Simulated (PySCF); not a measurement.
**C7H11OP (SMILES CC(C)Pc1ccoc1): density, localisation and related maps**

Input file:

```
{"job": {"kind": "nmr", "xc": "PBE0", "basis": "pcSseg-1"}, "charge": 0, "multiplicity": 1}
C     -2.783240    -0.041736    -0.983721
C     -1.378584     0.288249    -0.488426
C     -1.311000     0.393152     1.026032
P     -0.177238    -0.942374    -1.246426
C      1.394376    -0.436318    -0.483955
C      2.261109     0.608977    -0.960311
C      3.343162     0.612885    -0.134589
O      3.221790    -0.347463     0.804500
C      2.046956    -0.972232     0.592941
H     -3.121881    -1.016861    -0.595572
H     -3.506152     0.715560    -0.639985
H     -2.830911    -0.083963    -2.082522
H     -1.071566     1.254738    -0.929249
H     -1.991176     1.178703     1.395673
H     -1.613281    -0.556955     1.497397
H     -0.295206     0.632805     1.373198
H     -0.447365    -2.022821    -0.348113
H      2.093058     1.260302    -1.815791
H      4.248730     1.212612    -0.093994
H      1.801031    -1.783009     1.274355
```

Command:

```sh
OMP_NUM_THREADS=1 python probes_run.py task.json out
```

Geometry: PBE0-D3(BJ)/def2-SVP.

Theory: PBE0/pcSseg-1, SCF density, gas phase, non-relativistic (PySCF).

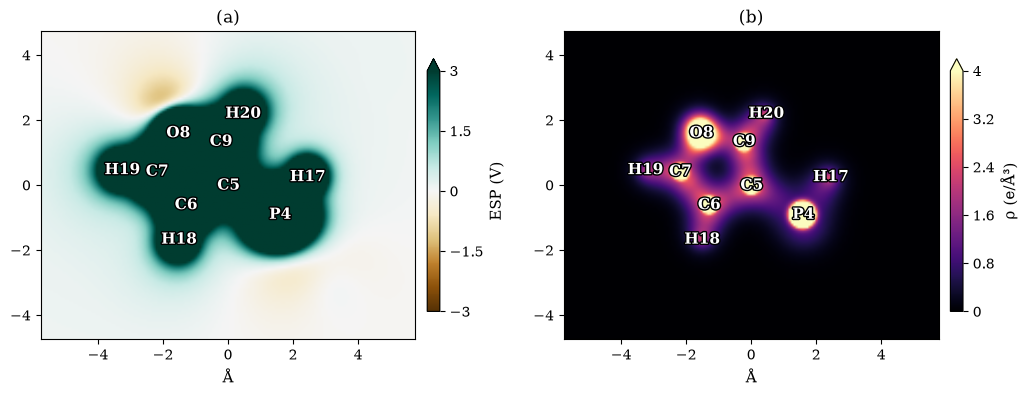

Figure 1. (a) electrostatic potential; (b) total electron density on the plane of atoms P4, C5 and C9.

What does the map show?

Answer.
- The plane passes through P, C, O and H nuclei.
- C–O (1.35 Å): ρ is about 2.4 e/Å³ halfway.
- C–C (1.36 Å): ρ at the midpoint is about 2.2 e/Å³.
- C–P (1.82 Å): ρ is about 1.1 e/Å³ halfway.
- C–H (1.09 Å): ρ is about 2.1 e/Å³ halfway.
- C–C (1.44 Å): ρ at the midpoint is about 1.9 e/Å³.
- In this plane, outside the dense part of the molecule, the potential is most negative (−1.1 V) near O8.

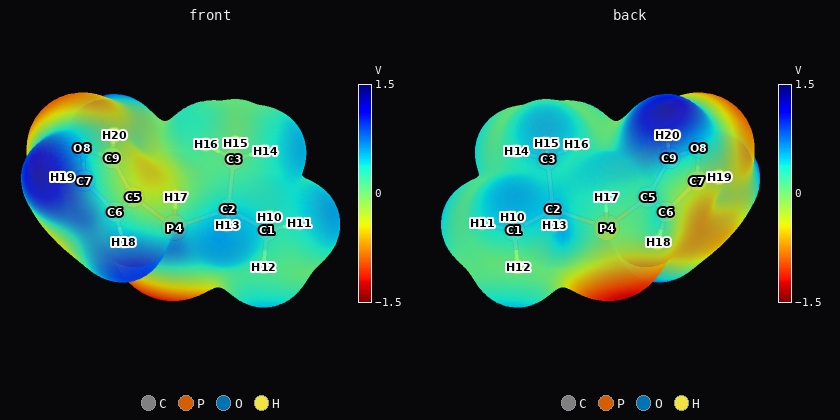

Figure 2. The molecular electrostatic potential painted on the density surface at 0.002 e/bohr³, seen from the front and from behind; the colour scale runs from red (negative) to blue (positive).

Describe the electrostatic potential map.

Answer. The most negative region (about −1.2 V, or −28 kcal/mol for a unit charge) lies over P4, the most positive (about +1.2 V, or +28 kcal/mol for a unit charge) over H19 and H20.

Run time: the PBE0/pcSseg-1 NMR shielding run behind this (20 atoms in its input) took 47 s on one thread of Arm Neoverse V1, with a peak memory of 0.99 GiB. The host was shared with other jobs, which can slow a run.
